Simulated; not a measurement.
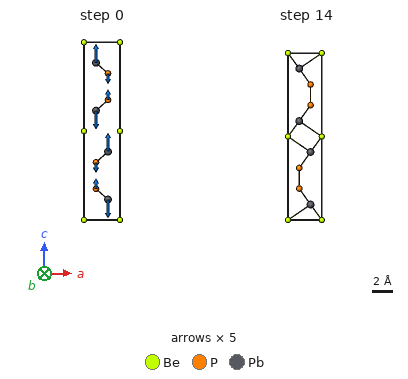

The structure of crystalline BeP$_{2}$Pb$_{2}$ (built on the CaGa2P2-194 type type) before (left) and after (right) a relaxation, at one scale. The blue arrows give the displacements (the part carried along by the change of the cell is left out), magnified 5 times.

A ball-and-stick model of the cell of the calculation, seen along the b axis.

Computed with DFT, PBEsol, plane waves, PAW.

The input:
```yaml
crystal:
  lattice:
    - [4.19628278, 0.0, 0.0]
    - [-2.09814139, 3.63408749, 0.0]
    - [0.0, 0.0, 17.917261]
  atoms:
    - { symbol: Be, position: [0.0, 0.0, 0.0] }
    - { symbol: Be, position: [0.0, 0.0, 0.5] }
    - { symbol: P, position: [0.66666667, 0.33333333, 0.82453344] }
    - { symbol: P, position: [0.33333333, 0.66666667, 0.17546656] }
    - { symbol: P, position: [0.33333333, 0.66666667, 0.32453344] }
    - { symbol: P, position: [0.66666667, 0.33333333, 0.67546656] }
    - { symbol: Pb, position: [0.66666667, 0.33333333, 0.38452144] }
    - { symbol: Pb, position: [0.33333333, 0.66666667, 0.61547856] }
    - { symbol: Pb, position: [0.33333333, 0.66666667, 0.88452144] }
    - { symbol: Pb, position: [0.66666667, 0.33333333, 0.11547856] }
kpoints:
  mp_grid: { grid: [6, 6, 2] }
hamiltonian:
  xc: pbesol
scf:
  occupations: { method: fermi_dirac, width: 0.03 }
relax:
  f_tol: 0.01
  cell: {}
  max_steps: 120
```

Run as
```bash
dft run input.yaml --threads 4 --pin off --max-ram 4608MiB --backend cpu --events-out ev --progress --plain --runs-dir out
```

**What changed between the two?**

After 11 accepted moves (14 points after the start) the energy has fallen by 249 meV per atom. Largest force component: 2.2 eV/Å at the start, 0.00078 eV/Å at the end. The pressure goes from −1.51 to −0.01 GPa. The line search rejected the trial steps at points 8, 10 of the run, counted from 0. The SCF was repeated once at an unchanged geometry on a basis and grid sized afresh for the cell, which shifted the energy by 0.3 meV per atom at most. The largest moves relative to the cell, 0.38 Å, are those of Pb7, Pb8, Pb9 and Pb10. Pb8 goes along −c. Largest moves by element: Pb 0.38 Å, P 0.22 Å. Be stays in place. The drawn cell changes as follows: a = b 4.196 → 3.940 Å (−6.1 %), c 17.917 → 16.828 Å (−6.1 %); the volume changes by −17.2 %. Among the contacts that change: P3–P6 2.671 → 2.075 Å, Be1–Pb10 3.186 → 2.758 Å, P3–Pb9 2.650 → 2.786 Å. New near contacts form, among them: P3–P6 (2.67 → 2.07 Å), P4–P5 (2.67 → 2.07 Å). Bond angles that change, for instance: Pb9–P3–Pb9 104.7° → 90.0°, P3–Pb9–P3 104.7° → 90.0°. The space group stays P6_3/mmc (No. 194). The run took 42 s on 4 threads of Arm Neoverse V1 (shared host), peak memory 0.78 GiB.
